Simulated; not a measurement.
Run report: ZrOs, single-point calculation

System: ZrOs (Pm-3m, 2 atoms in the cell).
Method: DFT PBE, spin-orbit coupling, plane waves, PAW.

The structure was built on a prototype by a generator; it need not be a known phase. It belongs to a series of runs on one base structure; here: bulk with spin-orbit coupling.

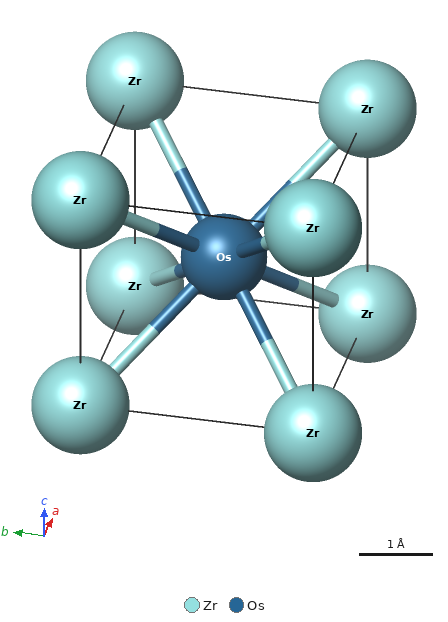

*The structure (ball-and-stick view of the cell of the calculation, set on other vectors, seen at an oblique angle).*

Near neighbours in the crystal (not all of them lie inside the picture): Zr has 8 Os at 2.84 Å; Os has 8 Zr at 2.84 Å.

**Input**
```yaml
crystal:
  lattice:
    - [3.2822303152, 0.0, 0.0]
    - [0.0, 4.6417746266, 0.0]
    - [0.0, 2.3208873133, 2.3208873133]
  atoms:
    - { symbol: Zr, position: [0.0, 0.0, 0.0] }
    - { symbol: Os, position: [0.5, 0.5, 0.0] }
basis:
  ecutwfc: 420
kpoints:
  mp_grid: { grid: [11, 8, 15] }
hamiltonian:
  xc: pbe
scf:
  occupations: { method: gaussian, width: 0.1 }
output:
  forces: true
  stress: true
  eigenvalues: true
magnetization:
  noncollinear: true
  spin_orbit: true
```

Machine: 4 threads of Intel Xeon @ 2.50GHz (Skylake/Cascade Lake), 16 GiB of memory available, shared host.

Run as:
```bash
dft run input.yaml --threads 4 --pin off --max-ram 10240MiB --backend cpu --events-out ev --progress --plain --runs-dir out
```

**Output**
```
Warning: crystal.symmetry: narrowed to the stabiliser of the k-point mesh — unitary ops 48 → 4, anti-unitary 48 → 4; excluded 88 operations that carry a point of the 11×8×15 mesh (shift [0, 0, 0]) off the mesh (the run samples exactly the mesh kpoints.mp_grid names, as under crystal.symmetry.detect: false, and its converged state has the mesh's symmetry, not the crystal's; ε∞, the Born charges and the force constants of a linear response (`dielectric:` by the response, `phonons.method: dfpt`) are averaged over those of the crystal's operations that the state keeps within a tolerance, where `mesh_tensors`, `unaveraged_element` or `gamma_mean_max_change_ev_ang2` stands beside them; a row that `dielectric.field_direction` solves alone is averaged likewise, with nothing beside; a Γ-centred mesh of equal divisions is mapped onto itself by every operation and keeps the whole group, as does a half-shifted one under kpoints.further_shifts: images)
Engine: dft, x86_64-unknown-linux-gnu
Pseudopotentials: kind: paw_fr
Pseudopotential: Zr, paw_fr, valence charge 12, recommended cutoff 420 eV (normal), Zr.paw#standard-fr
Pseudopotential: Os, paw_fr, valence charge 16, recommended cutoff 420 eV (normal), Os.paw#standard-fr
Functional definition: PBE
  parameter kappa = 0.804
  parameter beta = 0.06672455060314922
  exchange = pbe_x(kappa = kappa, mu = beta*pi^2/3)
  correlation = pbe_c(beta = beta)
non-collinear run that drives no moment, with spin-orbit: no starting moment large enough to seed its density (crystal.atoms[].spin), no starting occupations that ask for one, no magnetisation constraint and no magnetic field, so the semilocal B_xc is pinned to zero
Crystal: 2 atoms, lattice volume = 35.360 Å³
Basis set: ecut = 420 eV, 739 PW (Γ), exchange–correlation on 48×64×48 points (8 copies of the dense FFT grid, shifted against one another)
Bands: 36, of which v1, the nominal top of the filled ones, is band 28 counted from 1 (27 counted from 0)
Symmetry: 4 space group operations + 4 with time reversal
k-points: 366 of 1320
Projection manifold: j_resolved (fully-relativistic pseudo-atomic orbitals)
Non-local potential: Zr, projectors of the file, l = 0: 3, l = 1: 4, l = 2: 4, l = 3: 4
Non-local potential: Os, projectors of the file, l = 0: 3, l = 1: 4, l = 2: 4, l = 3: 2
PAW form: soft (Blöchl's): semilocal exchange-correlation on the pseudo side does not see the compensation charge
PAW one-centre angular grid: Zr, 590 points (default); XC on 64 Gauss nodes
PAW one-centre angular grid: Os, 590 points (default); XC on 64 Gauss nodes
Initial density: superposition of atomic densities (chi_scale 0.1, normalization cell, long waves kept (reshape's long-wave potential 0.00 eV rms))
Initial wavefunctions: pseudopotential atomic-orbital guess
Functional: x = pbe(κ = 0.804, μ = 0.2195149727645171), c = pbe(β = 0.06672455060314922)
SCF iter   1: F=—  HF=-15600.953611 eV  |F-HF|=—  |Δ(HF+E_count)|=         —  Δρ=1.23e-1  dr2=9.16e0  dr2_m=0.00e0 (ungated)  ethr=3.10e-3  |M|=0.00e0 ∫|m|=0.00e0 μB  |m|>n=0.0e0 m-floor=0.0e0 τ_xc=0.0e0  β_m=0.30  ⟨swp⟩=5.3  Hψ=27654  notcnv=0
preconditioner: auto → none  [metal: Δε(μ)=0.022 eV  Ē_g=5.007 eV  σ=0.100 eV  W_gap=0.12  n_scr=6 (ndim 8)  ℏωp=21.6 eV  f_vac=0.000  D(μ)=0.46/eV (n_scr^D=0)  sad-step TF]
SCF iter   2: F=—  HF=-15599.704149 eV  |F-HF|=—  |Δ(HF+E_count)|=    1.25e0  Δρ=4.89e-2  dr2=8.80e-1  dr2_m=0.00e0 (ungated)  ethr=3.10e-3  |M|=0.00e0 ∫|m|=0.00e0 μB  |m|>n=0.0e0 m-floor=0.0e0 τ_xc=0.0e0  β_m=0.37  ⟨swp⟩=2.0  Hψ=11164  notcnv=0  defer=996
SCF iter   3: F=—  HF=-15599.581052 eV  |F-HF|=—  |Δ(HF+E_count)|=   1.23e-1  Δρ=1.73e-2  dr2=4.15e-2  dr2_m=0.00e0 (ungated)  ethr=3.10e-3  |M|=0.00e0 ∫|m|=0.00e0 μB  |m|>n=0.0e0 m-floor=0.0e0 τ_xc=0.0e0  β_m=0.48  ⟨swp⟩=2.0  Hψ=8598  notcnv=0  defer=996
SCF iter   4: F=—  HF=-15599.594053 eV  |F-HF|=—  |Δ(HF+E_count)|=   1.30e-2  Δρ=4.67e-3  dr2=4.16e-3  dr2_m=0.00e0 (ungated)  ethr=1.48e-4  |M|=0.00e0 ∫|m|=0.00e0 μB  |m|>n=0.0e0 m-floor=0.0e0 τ_xc=0.0e0  β_m=0.57  ⟨swp⟩=2.1  Hψ=8673  notcnv=0  defer=994
SCF iter   5: F=—  HF=-15599.595925 eV  |F-HF|=—  |Δ(HF+E_count)|=   1.87e-3  Δρ=2.63e-4  dr2=1.28e-5  dr2_m=0.00e0 (ungated)  ethr=1.48e-5  |M|=0.00e0 ∫|m|=0.00e0 μB  |m|>n=0.0e0 m-floor=0.0e0 τ_xc=0.0e0  β_m=0.68  ⟨swp⟩=2.3  Hψ=8595  notcnv=0  defer=994
SCF iter   6: F=—  HF=-15599.595929 eV  |F-HF|=—  |Δ(HF+E_count)|=   3.56e-6  Δρ=7.50e-5  dr2=1.46e-6  dr2_m=0.00e0 (ungated)  ethr=4.57e-8  |M|=0.00e0 ∫|m|=0.00e0 μB  |m|>n=0.0e0 m-floor=0.0e0 τ_xc=0.0e0  β_m=0.80  ⟨swp⟩=2.0  Hψ=11417  notcnv=0  defer=994
SCF iter   7: F=-15599.595928 eV  HF=-15599.595928 eV  |F-HF|=2.29e-8  |Δ(HF+E_count)|=   1.89e-7  Δρ=7.70e-6  dr2=2.88e-8  dr2_m=0.00e0 (ungated)  ethr=3.57e-10  |M|=0.00e0 ∫|m|=0.00e0 μB  |m|>n=0.0e0 m-floor=0.0e0 τ_xc=0.0e0  ⟨swp⟩=8.2  Hψ=28078  notcnv=0
SCF 1 converged in 7 iterations: F = -15599.595928 eV  dr2 = 2.88e-8
  greatest PAW one-centre occupation: 1.000 electrons in one spin orbital (limit 2), on the Os atom at site 1 (counted from 0), in its partial waves of l = 0
SCF converged after 7 iterations
Magnetization: |M| = 0.0000 μB,  M = (+0.0000, +0.0000, +0.0000) μB
Absolute magnetization: 0.0000 μB (∫|m|)
  site 0: m = (+0.0000, +0.0000, +0.0000) μB, |m| = 0.0000 μB  (R = 1.17 Å)
  site 1: m = (+0.0000, +0.0000, +0.0000) μB, |m| = 0.0000 μB  (R = 1.17 Å)
Free energy (F): -15599.595928 eV
Harris-Foulkes:  -15599.595928 eV  (|F-HF|=2.29e-8)
Internal energy: -15599.593746 eV  (E = F + TS)
E sigma→0 (E₀):  -15599.594837 eV
Entropy (-TS):   -0.002182 eV (-1.091 meV/atom)
Fermi energy:    19.443650 eV
--- Per-component energies (eV) ---
  E_band       = -197.394839
  E_kinetic    = 897.418771
  E_local      = -1562.800597  (includes V_loc(G=0)·N_el)
  E_nonlocal   = 68.426948
  E_hartree    = 581.051324
  E_xc         = -429.324743
  E_vxc        = -476.310254  (∫ρ·V_xc dr)
  E_paw        = -11989.336582  (= ΣΔE_a)
  E_vpaw       = -286.233862  (= ΣTr[D̂ρ^β])
  E_aug_tail   = -0.000044  (compensation charges beyond the density's cutoff)
  E_ewald      = -3165.028822
  E_smearing   = -0.002182  (= −TS)
  E_closure    = -0.000000  (closes the sum)
  Σ components = -15599.595928   (vs F -15599.595928, Δ=0.00e0)
--- Forces (eV/Å), atoms counted from 1 ---
  atom   1  Zr     0.00000000     0.00000000     0.00000000
  atom   2  Os     0.00000000     0.00000000     0.00000000
  max |Σ_I F_I| component: 0.00e0 eV/Å
--- Stress (GPa, compression-positive) ---
        0.503736       0.000000       0.000000
        0.000000       0.121773      -0.059564
        0.000000      -0.059564       0.165963
  P = ⅓ Tr σ = 0.2638 GPa (2.638 kbar)
--- Band table (eV; the first three rows and the last of 366) ---
  k-point 0: bands = ["-66.2470", "-66.2470", "-34.6886", "-34.6886", "-29.2607", "-29.2607", "-22.5035", "-22.5035", "-22.5009", "-22.5009", "-8.3546", "-8.3546", "-6.5672", "-6.5672", "-6.5667", "-6.5667", "11.5927", "11.5927", "14.3975", "14.3975", "14.4000", "14.4000", "17.7460", "17.7460", "17.7474", "17.7474", "18.2832", "18.2832", "21.6405", "21.6405", "21.6415", "21.6415", "24.4882", "24.4882", "24.4884", "24.4884"]
  k-point 1: bands = ["-66.2468", "-66.2468", "-34.6895", "-34.6895", "-29.2578", "-29.2578", "-22.5065", "-22.5065", "-22.5010", "-22.5010", "-8.3659", "-8.3659", "-6.5909", "-6.5909", "-6.5737", "-6.5737", "11.7825", "11.7825", "14.5014", "14.5014", "14.5322", "14.5322", "17.6974", "17.6974", "17.7818", "17.7818", "18.3035", "18.3035", "21.4874", "21.4874", "21.6418", "21.6418", "23.5500", "23.5500", "23.8987", "23.8987"]
  k-point 2: bands = ["-66.2463", "-66.2463", "-34.6922", "-34.6922", "-29.2494", "-29.2494", "-22.5157", "-22.5157", "-22.5017", "-22.5017", "-8.3969", "-8.3969", "-6.6554", "-6.6554", "-6.5906", "-6.5906", "12.3157", "12.3157", "14.7739", "14.7739", "14.9272", "14.9272", "17.5324", "17.5324", "17.7341", "17.7341", "18.4588", "18.4588", "21.1758", "21.1758", "21.6459", "21.6459", "22.1545", "22.1545", "22.5535", "22.5535"]
  k-point 365: bands = ["-66.2429", "-66.2429", "-34.7079", "-34.7079", "-29.1876", "-29.1876", "-22.5965", "-22.5965", "-22.5204", "-22.5204", "-8.5569", "-8.5569", "-6.9776", "-6.9776", "-6.6380", "-6.6380", "13.8642", "13.8642", "14.6322", "14.6322", "16.1439", "16.1439", "16.4023", "16.4023", "19.4597", "19.4597", "19.8171", "19.8171", "20.5411", "20.5411", "20.9956", "20.9956", "22.2266", "22.2266", "24.4939", "24.4939"]
```

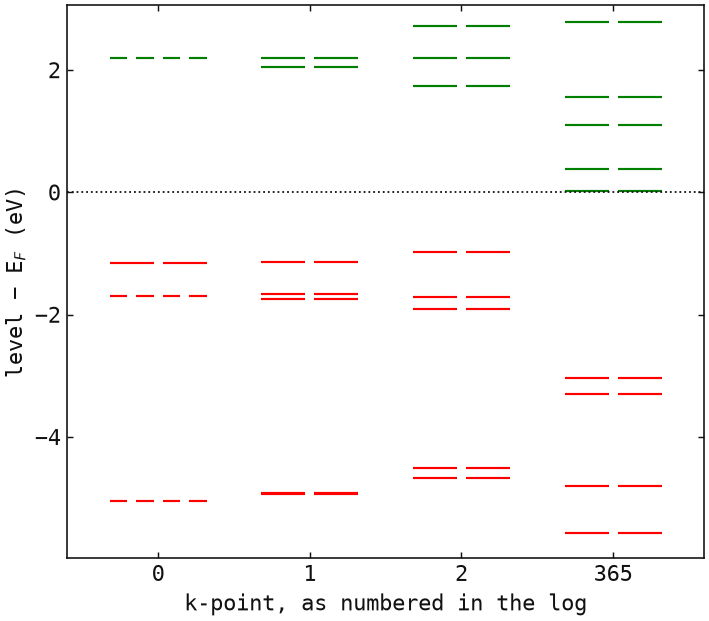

*Kohn–Sham levels near the Fermi level (dotted) at the few k-points that the log prints; levels within 0.02 eV of each other stand side by side.*

The system is metallic on the full mesh.

**Results in brief**

```csv
quantity,value
outcome,converged
space group (tolerance 0.01 Å),Pm-3m (221)
electrons treated,28
free energy,−15599.5959 eV
Fermi energy,19.444 eV
gap on the k-point mesh,none (metallic)
net moment of the cell,0.00 μB
integrated absolute moment,0.00 μB
pressure,0.26 GPa
largest force (length of the vector),under 0.001 eV/Å
wall time,13 s (CPU time 50 s)
peak memory,1.1 GiB
```

**Remarks**

Warnings of the run: the k-point mesh lowers the symmetry that the run can use.
